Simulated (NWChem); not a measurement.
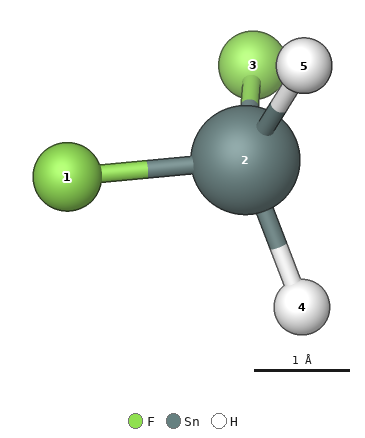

Fig. 1: The structure as given in the input (ball-and-stick view, seen at a tilt; atoms are numbered from 1 in the order of the input). Sticks mark near contacts. Bond lengths as drawn: F–Sn 1.91 Å and H–Sn 1.69 Å.

# Excited-state calculation of SnH$_{2}$F$_{2}$

The run: excited-state calculation of SnH$_{2}$F$_{2}$, SMILES [F][SnH2][F]. Method and program: TDA (PBE0)/def2-TZVP, RKS, core potentials def2-TZVP (NWChem 7.3.0).

The geometry comes from this level: PBE0-D4/def2-TZVP.

### Input
```
start geom
title "F2H2Sn excited"
memory stack 880 mb heap 220 mb global 1100 mb

geometry noautosym nocenter noautoz
   load format xyz geom.xyz
end

basis spherical bse
   * library def2-TZVP
end

ecp bse
   Sn library def2-TZVP
end

dft
   xc pbe0
   grid fine
   convergence energy 1e-08
   maxiter 100
   mulliken
   print low
end

tddft
   cis
   nroots 4
   notriplet
end

task tddft energy
```

### File geom.xyz
```
5
F2H2Sn excited
F     -0.343500    -0.356300     1.741400
Sn     0.128900    -0.073200    -0.086200
F     -1.231200     1.110700    -0.712400
H     -0.087400    -1.547100    -0.889100
H      1.583200     0.792100    -0.095000
```

Launch command:
```bash
nwchem geom.nw > geom.out
```

### Log
```
Northwest Computational Chemistry Package (NWChem) 7.3.0
             --------------------------------------------------------

           Job information
           ---------------

    nwchem branch   = 7.3.0
    use scalapack   = T
    input           = geom.nw
    prefix          = geom.
    data base       = ./geom.db
    status          = startup
    nproc           =        1

           Memory information
           ------------------

    heap     =     28835834 doubles =      220.0 Mbytes
    stack    =    115343359 doubles =      880.0 Mbytes
    global   =    144179200 doubles =     1100.0 Mbytes (distinct from heap & stack)
    total    =    288358393 doubles =     2200.0 Mbytes
    verify   = yes
    hardfail = no

           Directory information
           ---------------------

  0 permanent = .
  0 scratch   = .

                                NWChem Input Module
                                -------------------

                                  --------------

 Scaling coordinates for geometry "geometry" by  1.889725989
 (inverse scale =  0.529177249)

                             Geometry "geometry" -> ""
                             -------------------------

 Output coordinates in angstroms (scale by  1.889725989 to convert to a.u.)

  No.       Tag          Charge          X              Y              Z
 ---- ---------------- ---------- -------------- -------------- --------------
    1 F                    9.0000    -0.34350000    -0.35630000     1.74140000
    2 Sn                  50.0000     0.12890000    -0.07320000    -0.08620000
    3 F                    9.0000    -1.23120000     1.11070000    -0.71240000
    4 H                    1.0000    -0.08740000    -1.54710000    -0.88910000
    5 H                    1.0000     1.58320000     0.79210000    -0.09500000

      Atomic Mass
      -----------

      F                 18.998400
      Sn               117.901800
      H                  1.007825

 Effective nuclear repulsion energy (a.u.)     301.8449579036

            Nuclear Dipole moment (a.u.)
            ----------------------------
        X                 Y               Z
 ---------------- ---------------- ----------------
   -11.7758274978     4.4873433325     7.4963540241

            XYZ format geometry
            -------------------
     5
 geometry
 F                    -0.34350000    -0.35630000     1.74140000
 Sn                    0.12890000    -0.07320000    -0.08620000
 F                    -1.23120000     1.11070000    -0.71240000
 H                    -0.08740000    -1.54710000    -0.88910000
 H                     1.58320000     0.79210000    -0.09500000

 ==============================================================================
                                internuclear distances
 ------------------------------------------------------------------------------
       center one      |      center two      | atomic units |  angstroms
 ------------------------------------------------------------------------------
    2 Sn               |   1 F                |     3.60707  |     1.90878
    3 F                |   2 Sn               |     3.60716  |     1.90883
    4 H                |   2 Sn               |     3.19795  |     1.69228
    5 H                |   2 Sn               |     3.19794  |     1.69228
 ------------------------------------------------------------------------------
                         number of included internuclear distances:          4
 ==============================================================================

 ==============================================================================
                                 internuclear angles
 ------------------------------------------------------------------------------
        center 1       |       center 2       |       center 3       |  degrees
 ------------------------------------------------------------------------------
    1 F                |   2 Sn               |   3 F                |   103.28
    1 F                |   2 Sn               |   4 H                |   107.07
    1 F                |   2 Sn               |   5 H                |   107.07
    3 F                |   2 Sn               |   4 H                |   107.07
    3 F                |   2 Sn               |   5 H                |   107.07
    4 H                |   2 Sn               |   5 H                |   123.55
 ------------------------------------------------------------------------------
                            number of included internuclear angles:          6
 ==============================================================================

 Summary of "ao basis" -> "" (spherical)
 ------------------------------------------------------------------------------
       Tag                 Description            Shells   Functions and Types
 ---------------- ------------------------------  ------  ---------------------
 *                         def2-TZVP                  on all atoms

                 ECP       "ecp basis" -> "" (cartesian)
                -----
  [basis functions not shown]

                                 NWChem DFT Module
                                 -----------------

                      Basis "ao basis" -> "ao basis" (spherical)
                      -----
  [basis functions not shown]

 Summary of "ao basis" -> "ao basis" (spherical)
 ------------------------------------------------------------------------------
       Tag                 Description            Shells   Functions and Types
 ---------------- ------------------------------  ------  ---------------------
 F                         def2-TZVP                11       31   5s3p2d1f
 Sn                        def2-TZVP                16       50   6s5p3d2f
 H                         def2-TZVP                 4        6   3s1p

  Caching 1-el integrals
   Time after variat. SCF:      2.0

     ---------------------------------------------
      Total Density - Mulliken Population Analysis
     ---------------------------------------------

    Atom       Charge   Shell Charges
 -----------   ------   -------------------------------------------------------
    1 F    9     9.71   0.77  1.20  0.62  1.02  0.34  2.40  2.38  0.97  0.00  0.00  0.00
    2 Sn  22    20.52   0.28 -0.75  1.50  0.96  0.78  0.47 -0.40  6.35  0.50  0.53  0.11  8.94  1.08  0.10  0.01  0.06
    3 F    9     9.71   0.77  1.20  0.62  1.02  0.34  2.40  2.38  0.97  0.00  0.00  0.00
    4 H    1     1.04   0.20  0.52  0.31  0.01
    5 H    1     1.04   0.20  0.52  0.31  0.01
   Time prior to 1st pass:      2.0

           Memory utilization after 1st SCF pass:
           Heap Space remaining (MW):        0.00                  54
          Stack Space remaining (MW):      115.34           115342580

   convergence    iter        energy       DeltaE   RMS-Dens  Diis-err    time
 ---------------- ----- ----------------- --------- --------- ---------  ------
 d= 0,ls=0.0,diis     1   -415.0138470191 -5.60D+02  1.32D-02  1.11D+00     7.5
 d= 0,ls=0.0,diis     2   -414.7807404616  2.33D-01  7.01D-03  4.36D+00    12.1
 d= 0,ls=0.0,diis     3   -415.1382886788 -3.58D-01  6.49D-04  4.18D-03    16.7
 d= 0,ls=0.0,diis     4   -415.1386952815 -4.07D-04  2.19D-04  7.13D-04    21.3
 d= 0,ls=0.0,diis     5   -415.1387532967 -5.80D-05  5.08D-05  6.05D-05    26.8
  Resetting Diis
 d= 0,ls=0.0,diis     6   -415.1387576947 -4.40D-06  7.81D-06  1.45D-06    31.2
 d= 0,ls=0.0,diis     7   -415.1387578030 -1.08D-07  7.47D-07  7.34D-09    35.6
 d= 0,ls=0.0,diis     8   -415.1387578032 -2.62D-10  3.32D-07  9.48D-09    39.9

         Total DFT energy =     -415.138757803240
      One electron energy =     -945.285179471755
           Coulomb energy =      425.158428936800
    Exchange-Corr. energy =      -39.621754768539
 Nuclear repulsion energy =      144.609747500253

 Numeric. integr. density =       42.000001823755

     Total iterative time =     37.9s

     ---------------------------------------------
      Total Density - Mulliken Population Analysis
     ---------------------------------------------

    Atom       Charge   Shell Charges
 -----------   ------   -------------------------------------------------------
    1 F    9     9.48   0.77  1.20  0.61  0.98  0.39  2.26  2.15  1.11  0.00  0.01  0.00
    2 Sn  22    21.00   0.28 -0.76  1.55  0.93  0.92  0.30 -0.40  6.37  0.76  0.63  0.07  8.90  1.16  0.19  0.01  0.10
    3 F    9     9.48   0.77  1.20  0.61  0.98  0.39  2.26  2.15  1.11  0.00  0.01  0.00
    4 H    1     1.02   0.22  0.55  0.24  0.01
    5 H    1     1.02   0.22  0.55  0.24  0.01

     -------------------------------------------
      Total Density - Lowdin Population Analysis
     -------------------------------------------

    Atom       Charge   Shell Charges
 -----------   ------   -------------------------------------------------------
    1 F    9     9.26   0.86  1.10  0.62  0.77  0.42  2.13  2.20  1.16  0.00  0.01  0.00
    2 Sn  22    21.37   0.00  0.02  0.85  1.05  0.59  0.39  0.08  5.45  1.05  0.80  0.26  8.36  1.67  0.53  0.01  0.27
    3 F    9     9.26   0.86  1.10  0.62  0.77  0.42  2.13  2.20  1.16  0.00  0.01  0.00
    4 H    1     1.05   0.23  0.47  0.33  0.02
    5 H    1     1.05   0.23  0.47  0.33  0.02
                                NWChem TDDFT Module
                                -------------------

            General Information
            -------------------
           No. of orbitals :     248
            Alpha orbitals :     124
             Beta orbitals :     124
        Alpha frozen cores :       0
         Beta frozen cores :       0
     Alpha frozen virtuals :       0
      Beta frozen virtuals :       0
         Spin multiplicity :       1
    Number of AO functions :     124
        Use of symmetry is : off
      Symmetry adaption is : off
         Schwarz screening :  0.10D-08

              XC Information
              --------------
                  PBE0 Method XC Functional
              Hartree-Fock (Exact) Exchange   0.25
   PerdewBurkeErnzerhof Exchange Functional   0.75
     Perdew 1991 LDA Correlation Functional   1.00 local
    PerdewBurkeErnz. Correlation Functional   1.00 non-local

             TDDFT Information
             -----------------
          Calculation type : Tamm-Dancoff TDDFT
         Wavefunction type : Restricted singlets
          No. of electrons :      42
           Alpha electrons :      21
            Beta electrons :      21
              No. of roots :       4
          Max subspacesize :    4800
            Max iterations :     100
               Target root :       1
           Target symmetry : none
      Symmetry restriction : off
                 Algorithm : Optimal
        Davidson threshold :  0.10D-03

            Memory Information
            ------------------
          Available GA space size is         144163824 doubles
          Available MA space size is         110604524 doubles
          Length of a trial vector is         2163
          Algorithm : Incore multiple tensor contraction
          Estimated peak GA usage is          31694012 doubles
          Estimated peak MA usage is              8400 doubles

    4 smallest eigenvalue differences (eV)
--------------------------------------------------------
  No. Spin  Occ  Vir  Irrep   E(Occ)    E(Vir)   E(Diff)
--------------------------------------------------------
    1    1   21   22 a        -0.363    -0.035     8.908
    2    1   21   23 a        -0.363    -0.029     9.091
    3    1   21   24 a        -0.363    -0.009     9.620
    4    1   20   22 a        -0.397    -0.035     9.827
--------------------------------------------------------

  Entering Davidson iterations

  Iter   NTrls   NConv    DeltaV     DeltaE      Time
  ----  ------  ------  ---------  ---------  ---------
    1      4       0     0.11E+00   0.10+100       28.4
    2      8       0     0.50E-01   0.22E-01       27.6
    3     12       0     0.11E+00   0.54E-02       28.0
    4     16       0     0.18E-01   0.13E-01       34.8
    5     20       0     0.14E-01   0.68E-03       30.1
    6     24       1     0.52E-02   0.33E-03       30.2
    7     27       2     0.15E-02   0.48E-04       27.5
    8     29       2     0.37E-03   0.15E-05       22.6
    9     31       3     0.18E-03   0.17E-06       23.8
   10     32       3     0.10E-03   0.49E-07       20.2
   11     33       3     0.32E-03   0.71E-07       20.6
   12     34       2     0.30E-01   0.47E-02       20.2
   13     36       3     0.56E-02   0.46E-03       22.2
   14     37       3     0.91E-03   0.17E-04       19.7
   15     38       3     0.18E-03   0.46E-06       20.0
   16     39       4     0.67E-04   0.37E-07       22.8
  ----  ------  ------  ---------  ---------  ---------
  Convergence criterion met

  Ground state a        -415.138757803240 a.u.

  ----------------------------------------------------------------------------
  Root   1 singlet a              0.278323560 a.u.                7.5736 eV
  ----------------------------------------------------------------------------
     Transition Moments    X  0.00024   Y  0.00035   Z  0.00010
     Transition Moments   XX  0.36589  XY -0.04547  XZ  0.59062
     Transition Moments   YY -0.84473  YZ  0.56184  ZZ  0.47881
     Dipole Oscillator Strength                    0.0000000360
     Electric Quadrupole                           0.0000001383
     Magnetic Dipole                               0.0000045009
     Total Oscillator Strength                     0.0000046752

          sigma_e =   2.1233 Angstrom
          sigma_h =   1.8825 Angstrom
         |d_h->e| =   0.4122 Angstrom
            d_exc =   2.7870 Angstrom
            d_CD1 =   0.6530 Angstrom
            d_CD2 =  -1.5907 Angstrom
            d_CD3 =   3.1992 Angstrom
     Pearson C.C. =   0.0569

     Occ.   18  a   ---  Virt.   22  a        0.18725
     Occ.   21  a   ---  Virt.   23  a        0.97853
     Occ.   21  a   ---  Virt.   28  a        0.05524
  ----------------------------------------------------------------------------
  Root   2 singlet a              0.281302484 a.u.                7.6546 eV
  ----------------------------------------------------------------------------
     Transition Moments    X  0.26360   Y  0.36913   Z  0.12532
     Transition Moments   XX  1.36968  XY  0.61755  XZ -0.12492
     Transition Moments   YY -0.95596  YZ -0.79300  ZZ -0.42820
     Dipole Oscillator Strength                    0.0415291944
     Electric Quadrupole                           0.0000002978
     Magnetic Dipole                               0.0000030751
     Total Oscillator Strength                     0.0415325673

          sigma_e =   2.1156 Angstrom
          sigma_h =   1.8992 Angstrom
         |d_h->e| =   0.0315 Angstrom
            d_exc =   2.7913 Angstrom
            d_CD1 =   0.2479 Angstrom
            d_CD2 =  -1.9759 Angstrom
            d_CD3 =   2.8228 Angstrom
     Pearson C.C. =   0.0363

     Occ.   16  a   ---  Virt.   22  a       -0.18836
     Occ.   18  a   ---  Virt.   23  a       -0.12276
     Occ.   21  a   ---  Virt.   22  a       -0.83016
     Occ.   21  a   ---  Virt.   24  a        0.50174
  ----------------------------------------------------------------------------
  Root   3 singlet a              0.301325828 a.u.                8.1995 eV
  ----------------------------------------------------------------------------
     Transition Moments    X -0.02333   Y  0.03899   Z -0.06578
     Transition Moments   XX  0.05499  XY -0.05840  XZ  0.05860
     Transition Moments   YY  0.04368  YZ -0.00671  ZZ -0.09933
     Dipole Oscillator Strength                    0.0012840226
     Electric Quadrupole                           0.0000000021
     Magnetic Dipole                               0.0000017384
     Total Oscillator Strength                     0.0012857631

          sigma_e =   2.0260 Angstrom
          sigma_h =   1.6885 Angstrom
         |d_h->e| =   1.0946 Angstrom
            d_exc =   2.7005 Angstrom
            d_CD1 =   1.4320 Angstrom
            d_CD2 =  -0.7626 Angstrom
            d_CD3 =   3.7951 Angstrom
     Pearson C.C. =   0.1259

     Occ.   15  a   ---  Virt.   22  a       -0.10196
     Occ.   17  a   ---  Virt.   23  a       -0.12484
     Occ.   19  a   ---  Virt.   22  a        0.84014
     Occ.   19  a   ---  Virt.   24  a       -0.07694
     Occ.   19  a   ---  Virt.   27  a        0.07980
     Occ.   20  a   ---  Virt.   23  a        0.50005
  ----------------------------------------------------------------------------
  Root   4 singlet a              0.306516082 a.u.                8.3407 eV
  ----------------------------------------------------------------------------
     Transition Moments    X -0.50034   Y  0.24599   Z  0.32797
     Transition Moments   XX  0.04509  XY -0.46070  XZ -0.42017
     Transition Moments   YY -0.51248  YZ  0.06817  ZZ -0.14935
     Dipole Oscillator Strength                    0.0855007142
     Electric Quadrupole                           0.0000000726
     Magnetic Dipole                               0.0000000000
     Total Oscillator Strength                     0.0855007868

          sigma_e =   2.0348 Angstrom
          sigma_h =   1.6989 Angstrom
         |d_h->e| =   0.9451 Angstrom
            d_exc =   2.7291 Angstrom
            d_CD1 =   1.2810 Angstrom
            d_CD2 =  -0.9217 Angstrom
            d_CD3 =   3.6742 Angstrom
     Pearson C.C. =   0.0683

     Occ.   17  a   ---  Virt.   22  a       -0.34481
     Occ.   17  a   ---  Virt.   24  a        0.05252
     Occ.   17  a   ---  Virt.   27  a       -0.05013
     Occ.   19  a   ---  Virt.   23  a        0.37583
     Occ.   19  a   ---  Virt.   28  a        0.05102
     Occ.   20  a   ---  Virt.   22  a        0.82868
     Occ.   20  a   ---  Virt.   24  a       -0.16684
     Occ.   20  a   ---  Virt.   27  a        0.05179
     Occ.   21  a   ---  Virt.   25  a       -0.05668
     Occ.   21  a   ---  Virt.   26  a       -0.06647

              Target root =      1
          Target symmetry = none
      Ground state energy =   -415.138757803240
        Excitation energy =      0.278323559518

  stored tddft:energy   -414.86043424372269

 Task  times  cpu:      438.8s     wall:      438.8s
 Total times  cpu:      438.9s     wall:      438.9s
```

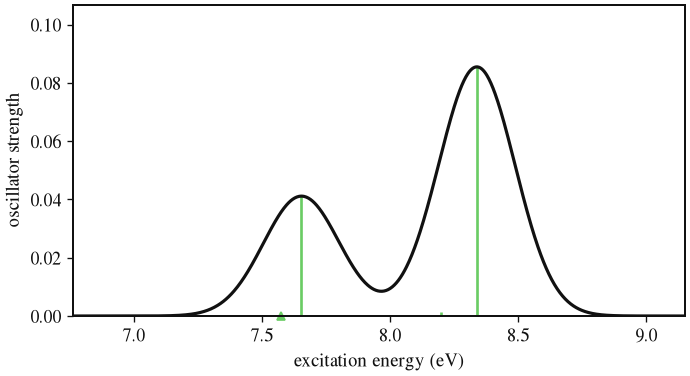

Fig. 2: Computed excitations as sticks (degenerate states added up, dark ones marked on the axis), with a Gaussian envelope of 0.35 eV full width at half maximum, scaled to the tallest. Of the 4 states the lowest lies at 7.57 eV (f = 0.000); the strongest line is at 8.34 eV, or 149 nm (f = 0.086).

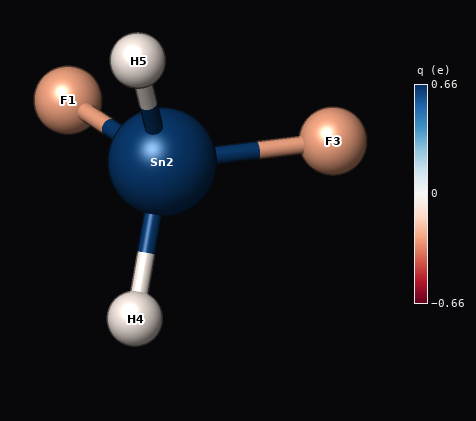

Fig. 3: Löwdin charges, as the colour of each atom (ball-and-stick view, seen at a tilt; atoms are numbered from 1 in the order of the input). By element: F −0.26, Sn +0.63 and H −0.05 e.

### Key numbers

| quantity | value |
| --- | --- |
| outcome | converged |
| total energy | −415.138758 hartree |
| lowest excitation | 7.57 eV |
| hardware | 1 thread of Intel Xeon @ 2.50GHz (Skylake/Cascade Lake), 16 GiB of memory available, shared host |
| wall time | 7.3 min |
| peak memory | 0.13 GiB |
